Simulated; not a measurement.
## LaSeCl: single-point calculation

LaSeCl (slab, 3 atoms in the cell), computed with DFT, RPBE, dispersion d3bj, plane waves, PAW.

The run did not end well.

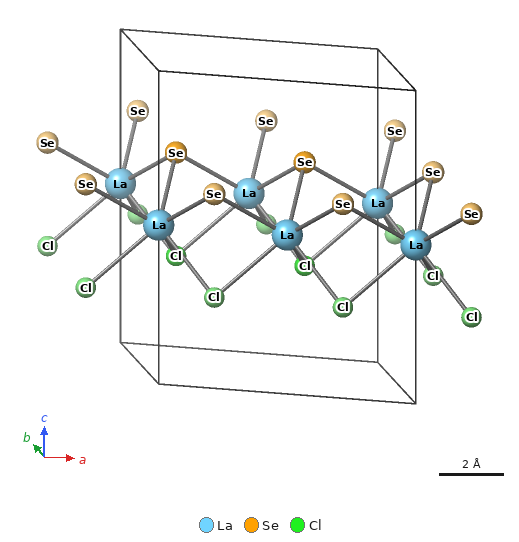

*The structure (ball-and-stick view of the 2 × 1 repeat of the cell, with the vacuum cut short, seen slightly off an axis; neighbours outside the cell are drawn fainter).*

### Input file
```yaml
crystal:
  lattice:
    - [4.1596443181, 0.0, 0.0]
    - [-2.0798221591, 3.6023576502, 0.0]
    - [0.0, 0.0, 32.0]
  atoms:
    - { symbol: La, position: [0.0, 0.0, 0.5024491064], spin: 2.0 }
    - { symbol: Se, position: [0.3333333333, 0.6666666667, 0.5526787009], spin: 0.5 }
    - { symbol: Cl, position: [0.3333333333, 0.6666666667, 0.4448721927], spin: -4.0 }
  periodic: [true, true, false]
kpoints:
  mp_grid: { grid: [9, 9, 1] }
hamiltonian:
  xc: rpbe
  dispersion: d3bj
scf:
  occupations: { method: gaussian, width: 0.02 }
  lower_state_search: standard
output:
  forces: true
  eigenvalues: true
  stress: true
efield:
  axis: 3
  amplitude: 0.1
magnetization:
  spin_polarized: true
```

Command:
```bash
dft run input.yaml --threads 2 --pin off --max-ram 5632MiB --backend cpu --events-out ev --progress --plain --runs-dir out
```

### What the program printed
```
Warning: where an SCF of this run starts from atoms to list the orders of its open shells, La (site 0, from 0) starts with 0.13 μB on its 4f shell and 0.87 μB on its 5d shell, in the place of the 2.00 μB that the deck gives it: its open shells can hold no more by Hund's first rule. To start from spheres of the given moment, type scf.initial_density.shell_occupations: []
Warning: where an SCF of this run starts from atoms to list the orders of its open shells, Cl (site 2, from 0) starts with -1.00 μB on its 3p shell, in the place of the -4.00 μB that the deck gives it: its open shells can hold no more by Hund's first rule. To start from spheres of the given moment, type scf.initial_density.shell_occupations: []
Engine: dft, x86_64-unknown-linux-gnu
Pseudopotentials: kind: paw
Pseudopotential: La, paw, valence charge 11, recommended cutoff 420 eV (normal), La.paw
Pseudopotential: Se, paw, valence charge 16, recommended cutoff 420 eV (normal), Se.paw
Pseudopotential: Cl, paw, valence charge 7, recommended cutoff 420 eV (normal), Cl.paw
Functional definition: RPBE
  parameter kappa = 0.804
  parameter beta = 0.06672455060314922
  exchange = rpbe_x(kappa = kappa, mu = beta*pi^2/3)
  correlation = pbe_c(beta = beta)
Crystal: 3 atoms, lattice volume = 479.505 Å³
Basis set: ecut = 420 eV, 9233 PW (Γ), exchange–correlation on 60×60×432 points (8 copies of the dense FFT grid, shifted against one another)
Bands: 25, of which v1, the nominal top of the filled ones, is band 17 counted from 1 (16 counted from 0)
Symmetry: 6 space group operations
k-points: 12 of 81 (time reversal used)
Non-local potential: La, projectors of the file, l = 0: 3, l = 1: 2, l = 2: 2, l = 3: 3
Non-local potential: Se, projectors of the file, l = 0: 2, l = 1: 2, l = 2: 3, l = 3: 1
Non-local potential: Cl, projectors of the file, l = 0: 2, l = 1: 2, l = 2: 2
PAW form: soft (Blöchl's): semilocal exchange-correlation on the pseudo side does not see the compensation charge
PAW frozen core: La, regenerated for the run's functional, and the local potential with it (the file was generated under x = pbe(κ = 0.804, μ = 0.2195149727645171), c = pbe(β = 0.06672455060314922))
PAW frozen core: Se, regenerated for the run's functional, and the local potential with it (the file was generated under x = pbe(κ = 0.804, μ = 0.2195149727645171), c = pbe(β = 0.06672455060314922))
PAW frozen core: Cl, regenerated for the run's functional, and the local potential with it (the file was generated under x = pbe(κ = 0.804, μ = 0.2195149727645171), c = pbe(β = 0.06672455060314922))
PAW one-centre angular grid: La, 590 points (default); XC on 64 Gauss nodes
PAW one-centre angular grid: Se, 590 points (default); XC on 64 Gauss nodes
PAW one-centre angular grid: Cl, 110 points (default); XC on 64 Gauss nodes
Initial density: superposition of atomic densities (neutral atoms: chi_scale 0, normalization atom, screened)
Starting moments: Σ|m| = 6.5 μB on 3 of 3 sites
Initial wavefunctions: pseudopotential atomic-orbital guess
Functional: x = rpbe, c = pbe(β = 0.06672455060314922)
SCF iter   1: F=—  HF=-12826.255800 eV  |F-HF|=—  |Δ(HF+E_count)|=         —  Δρ=1.09e-2 (↑1.09e-2 ↓9.71e-3)  dr2=1.94e0  dr2_m=2.95e-1  M=0.000 μB ∫|m|=0.238 μB  β_m=0.30  ethr=3.10e-3  p=0.044 e·Å  V_vac-E_F(+/−)=6.71/5.51 eV  ⟨swp⟩=9.2  Hψ=3398  notcnv=0
Mixer restart at iter 1: flushing history
efield: sawtooth ramp at fractional position 0.7800 (placed from the atoms, in the widest stretch of the axis that holds none; the zero of the levels goes with the place), width 0.4375; the density the first Hamiltonian is built on has a dipole p = 0.044 e·Å; `efield.dipole_correction` is off, so that where the cell repeats along the axis the dipole's images put a field D = 1.67e-2 V/Å through it; the planar-averaged density in the ramp window peaks in size at 4.1e-6 e/Å³
preconditioner: auto → Resta (q_TF=auto, 1.755 Å⁻¹)  ε∞=2.1  [insulator: Δε(μ)=1.694 eV  Ē_g=6.006 eV  σ=0.020 eV  W_gap=1.00  n_scr=34 (ndim 8)  ℏωp=6.3 eV  f_vac=0.768  D(μ)=0.00/eV (n_scr^D=0)  ε∞_Penn≈2.1  vacuum switching on, ρ_ref=2.6e-3 e/Å³]
spin=Collinear: Resta preconditioning applied to the charge; magnetization (m = ρ↑ − ρ↓) channel mixes plain (no charge-response kernel on spin).
SCF iter   2: F=—  HF=-12827.188872 eV  |F-HF|=—  |Δ(HF+E_count)|=   9.33e-1  Δρ=7.77e-3 (↑7.77e-3 ↓6.61e-3)  dr2=6.94e-1  dr2_m=1.55e-1  M=0.000 μB ∫|m|=0.185 μB  β_m=0.54  ethr=3.10e-3  p=0.001 e·Å  V_vac-E_F(+/−)=6.66/4.94 eV  ⟨swp⟩=2.8  Hψ=1133  notcnv=0  defer=32
SCF iter   3: F=—  HF=-12828.049661 eV  |F-HF|=—  |Δ(HF+E_count)|=   8.61e-1  Δρ=2.16e-3 (↑1.67e-3 ↓2.16e-3)  dr2=4.11e-2  dr2_m=8.20e-3  M=0.000 μB ∫|m|=0.071 μB  β_m=0.65  ethr=2.04e-3  p=-0.014 e·Å  V_vac-E_F(+/−)=6.48/4.58 eV  ⟨swp⟩=3.6  Hψ=1237  notcnv=0  defer=32
SCF iter   4: F=—  HF=-12828.068631 eV  |F-HF|=—  |Δ(HF+E_count)|=   1.90e-2  Δρ=6.80e-4 (↑6.80e-4 ↓4.82e-4)  dr2=1.41e-2  dr2_m=3.91e-4  M=0.000 μB ∫|m|=0.026 μB  β_m=0.62  ethr=1.21e-4  p=-0.033 e·Å  V_vac-E_F(+/−)=6.52/4.39 eV  ⟨swp⟩=3.9  Hψ=1422  notcnv=0  defer=30
SCF iter   5: F=—  HF=-12828.072240 eV  |F-HF|=—  |Δ(HF+E_count)|=   3.61e-3  Δρ=2.08e-4 (↑2.08e-4 ↓1.79e-4)  dr2=1.59e-3  dr2_m=5.19e-5  M=0.000 μB ∫|m|=0.011 μB  β_m=0.63  ethr=4.14e-5  p=-0.015 e·Å  V_vac-E_F(+/−)=6.37/4.46 eV  ⟨swp⟩=4.2  Hψ=1284  notcnv=0  defer=28
SCF iter   6: F=—  HF=-12828.072567 eV  |F-HF|=—  |Δ(HF+E_count)|=   3.27e-4  Δρ=1.24e-4 (↑9.95e-5 ↓1.24e-4)  dr2=2.87e-4  dr2_m=1.89e-5  M=0.000 μB ∫|m|=0.005 μB  β_m=0.66  ethr=4.67e-6  p=-0.019 e·Å  V_vac-E_F(+/−)=6.40/4.44 eV  ⟨swp⟩=2.7  Hψ=1146  notcnv=0  defer=28
SCF iter   7: F=—  HF=-12828.073108 eV  |F-HF|=—  |Δ(HF+E_count)|=   5.41e-4  Δρ=4.00e-5 (↑3.65e-5 ↓4.00e-5)  dr2=2.47e-5  dr2_m=2.51e-6  M=0.000 μB ∫|m|=0.002 μB  β_m=0.75  ethr=8.44e-7  p=-0.018 e·Å  V_vac-E_F(+/−)=6.39/4.44 eV  ⟨swp⟩=2.7  Hψ=996  notcnv=0  defer=28
SCF iter   8: F=—  HF=-12828.073192 eV  |F-HF|=—  |Δ(HF+E_count)|=   8.42e-5  Δρ=1.09e-5 (↑8.52e-6 ↓1.09e-5)  dr2=2.04e-6  dr2_m=1.10e-7  M=0.000 μB ∫|m|=0.001 μB  β_m=0.76  ethr=7.27e-8  p=-0.018 e·Å  V_vac-E_F(+/−)=6.39/4.44 eV  ⟨swp⟩=3.4  Hψ=1204  notcnv=0  defer=28
SCF iter   9: F=—  HF=-12828.073199 eV  |F-HF|=—  |Δ(HF+E_count)|=   6.99e-6  Δρ=2.60e-6 (↑2.60e-6 ↓2.59e-6)  dr2=1.30e-7  dr2_m=7.57e-9  M=0.000 μB ∫|m|=0.000 μB  β_m=0.88  ethr=6.00e-9  p=-0.018 e·Å  V_vac-E_F(+/−)=6.39/4.44 eV  ⟨swp⟩=3.2  Hψ=1132  notcnv=0  defer=28
SCF iter  10: F=—  HF=-12828.073200 eV  |F-HF|=—  |Δ(HF+E_count)|=   6.29e-7  Δρ=6.70e-7 (↑5.72e-7 ↓6.70e-7)  dr2=8.40e-9  dr2_m=5.15e-10  M=0.000 μB ∫|m|=0.000 μB  β_m=0.84  ethr=3.83e-10  p=-0.018 e·Å  V_vac-E_F(+/−)=6.39/4.44 eV  ⟨swp⟩=3.2  Hψ=1062  notcnv=0  defer=28
SCF iter  11: F=—  HF=-12828.073200 eV  |F-HF|=—  |Δ(HF+E_count)|=   1.05e-8  Δρ=2.28e-7 (↑2.28e-7 ↓1.86e-7)  dr2=5.51e-10  dr2_m=9.84e-11  M=0.000 μB ∫|m|=0.000 μB  β_m=0.86  ethr=2.47e-11  p=-0.018 e·Å  V_vac-E_F(+/−)=6.39/4.44 eV  ⟨swp⟩=3.6  Hψ=1263  notcnv=0  defer=28
SCF iter  12: F=-12828.073200 eV  HF=-12828.073200 eV  |F-HF|=4.22e-10  |Δ(HF+E_count)|=   2.04e-9  Δρ=6.52e-8 (↑6.50e-8 ↓6.52e-8)  dr2=8.07e-11  dr2_m=9.36e-12  M=0.000 μB ∫|m|=0.000 μB  ethr=1.62e-12  p=-0.018 e·Å  V_vac-E_F(+/−)=6.39/4.44 eV  ⟨swp⟩=11.7  Hψ=3087  notcnv=0
SCF 1 converged in 12 iterations: F = -12828.073200 eV  dr2 = 8.07e-11
  greatest PAW one-centre occupation: 1.000 electrons in one spin orbital (limit 2), on the Se atom at site 1 (counted from 0), in its partial waves of l = 2
```

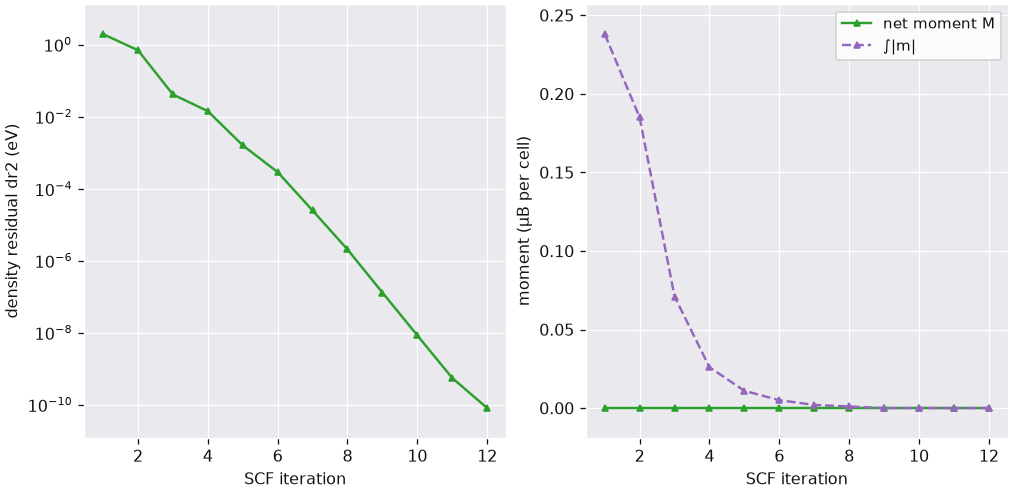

*Convergence of the self-consistent field: density residual dr2 and magnetic moment against the SCF iteration.*

The residual falls at every step. The field converged; the run failed or was cut off later. The net moment stays at 0.0 μB per cell, and ∫|m| falls to zero.

```
WARN: the starting moments were not kept: the SCF closed with an absolute magnetisation of 4.5e-6 μB, where they sum to 6.5 μB in size (3 sites). That is at most 0.1 of that sum. Measured as dr2_m measures the in/out step, that magnetisation stands 1.7e-12 eV from none, at or under the dr2_threshold of 1.0e-7 eV: it is no larger than a step whose dr2_m would equal this threshold. The system may hold no moment; this SCF shows only that its start led to no more than that. To try another start: raise the starting moments (crystal.atoms[].spin, magnetization.per_species, magnetization.initial_magnetization, or on a non-collinear deck that types none of these the spinor_matrix: blocks that start its atoms; where the total moment is fixed, keep their sum and leave initial_magnetization as it is; typed ones take the place of any that the run laid by itself, positive ones on a crystal's lanthanoids without a Hubbard term where scf.initial_density.shell_occupations: [] is typed) or, if the notice of its spin-set hold's release reads "site moments contracting" or "site moments show no strong build", lengthen the hold (scf.mixing.spin_hold: { on: { confirm: 4 } }). Each may lead to a state that holds a moment. A second SCF, from the converged charge density, with the starting moments and any scf.initial_density.shell_occupations laid on it anew, would have followed, and was not run: the deck does not ask for one (magnetization.retry_lost_moments is false, the default). To let it run, set magnetization.retry_lost_moments: true and run the deck again, where that key's refused combinations let it; where memory then withholds it, that run's warning says so.
SCF converged after 12 iterations
Magnetization: 0.0000 μB (17.0000 up, 17.0000 down)
Absolute magnetization: 0.0000 μB (∫|ρ↑−ρ↓|, with the PAW one-centre terms)
Spin contamination: 0.0000 ħ² per cell (⟨S²⟩ above its minimum at these occupations)
Per-site moments (μB) at R_I (Å): [(-1.8364204604689416e-7, 1.1920544451841835), (-2.162474637197498e-7, 1.1920544451841835), (1.006663916489717e-6, 1.2486021614595255)]
Free energy (F): -12828.073200 eV
Harris-Foulkes:  -12828.073200 eV  (|F-HF|=4.22e-10)
Internal energy: -12828.073200 eV  (E = F + TS)
E sigma→0 (E₀):  -12828.073200 eV
Fermi energy:    -5.444373 eV
Dipole field:    D = -0.006713 V/Å  (p = -0.017789 e·Å, saw-weighted)
Work function:   not extracted (applied field tilts the vacuum); planar V_es + V_field profile in the machine report
Levels:          The Fermi level and band energies are counted from a zero that moves with the ramp; work functions are not
--- Per-component energies (eV) ---
  E_band       = -900.830398
  E_kinetic    = 472.107009
  E_local      = -47820.214468  (includes V_loc(G=0)·N_el)
  E_nonlocal   = -474.539288
  E_hartree    = 23563.361174
  E_xc         = -352.297306
  E_vxc        = -368.486771  (∫ρ·V_xc dr)
  E_paw        = -8005.188315  (= ΣΔE_a)
  E_vpaw       = 161.898570  (= ΣTr[D̂ρ^β])
  E_aug_tail   = -0.000511  (compensation charges beyond the density's cutoff)
  E_efield     = 0.001779  (sawtooth field / dipole correction)
  E_vefield    = 1.683505  (∫n·V_field dr)
  E_ewald      = 19793.155450
  E_disp       = -4.086030  (pairwise vdW)
  E_core_change = -0.372694  (= ΣΔE_core)
  E_smearing   = -0.000000  (= −TS)
  E_closure    = 0.000000  (closes the sum)
  Σ components = -12828.073200   (vs F -12828.073200, Δ=0.00e0)
--- Forces (eV/Å), atoms counted from 1 ---
  atom   1  La     0.00000000     0.00000000     0.15947822
  atom   2  Se    -0.00000000    -0.00000000    -0.73954313
  atom   3  Cl    -0.00000000    -0.00000000     0.58006851
  max |Σ_I F_I| component: 3.61e-6 eV/Å
--- 2D stress c σ (N/m, compression-positive) ---
       -4.802751       0.000000       0.000000
        0.000000      -4.802751       0.000000
        0.000000       0.000000       0.000000
  P = ½ c Tr σ = -4.8028 N/m
--- Band table (eV; the first three rows and the last of 24) ---
  k-point 0 ↑: bands = ["-51.7645", "-51.7645", "-51.7592", "-51.7592", "-51.7576", "-38.1820", "-22.3939", "-21.7486", "-21.7486", "-20.7043", "-16.8234", "-9.7544", "-9.1696", "-9.1696", "-7.1290", "-7.0293", "-7.0293", "-4.0446", "-3.3960", "-3.3960", "-3.3436", "-3.2671", "-3.2671", "-3.2162", "-2.5085"]
  k-point 1 ↑: bands = ["-51.7645", "-51.7644", "-51.7592", "-51.7592", "-51.7576", "-38.1767", "-22.3562", "-21.8751", "-21.7633", "-20.6548", "-16.8069", "-9.7084", "-9.2585", "-9.1765", "-7.2939", "-7.0140", "-6.9445", "-3.9808", "-3.4246", "-3.4157", "-3.3662", "-3.2702", "-3.2635", "-3.2167", "-2.7902"]
  k-point 2 ↑: bands = ["-51.7645", "-51.7644", "-51.7592", "-51.7592", "-51.7576", "-38.1632", "-22.2906", "-22.0996", "-21.8002", "-20.5959", "-16.7665", "-9.6494", "-9.4261", "-9.2041", "-7.5395", "-6.9666", "-6.8189", "-4.0490", "-3.4839", "-3.4135", "-3.3984", "-3.2968", "-3.2803", "-3.2071", "-2.9817"]
  k-point 11 ↓: bands = ["-51.7645", "-51.7644", "-51.7592", "-51.7592", "-51.7575", "-38.1306", "-22.5490", "-22.0746", "-21.8640", "-20.6494", "-16.6465", "-9.8058", "-9.5173", "-9.3660", "-7.6489", "-6.9296", "-6.7045", "-4.1139", "-3.6656", "-3.4711", "-3.3702", "-3.3285", "-3.3024", "-3.2075", "-3.0522"]
```

### What the run reported

- outcome: stopped at the time limit
- electrons treated: 34
- free energy: −12828.0732 eV
- Fermi energy: −5.444 eV
- gap on the k-point mesh: 2.43 eV
- net moment of the cell: 0.00 μB
- integrated absolute moment: 0.00 μB
- largest force (length of the vector): 0.740 eV/Å
- hardware: 2 threads of Intel Xeon (Sapphire Rapids), 16 GiB of memory available, shared host
- wall time: 53 s (CPU time 1.7 min)
- peak memory: 0.9 GiB

### What went wrong

Settings chosen away from the usual ones: hamiltonian.xc set to rpbe (from pbe); magnetization set to {"spin_polarized": true}; scf.lower_state_search set to standard; basis.ecutwfc removed. The run was cut off by its time limit, so the output is incomplete. Warnings of the run: some starting moments were not kept.
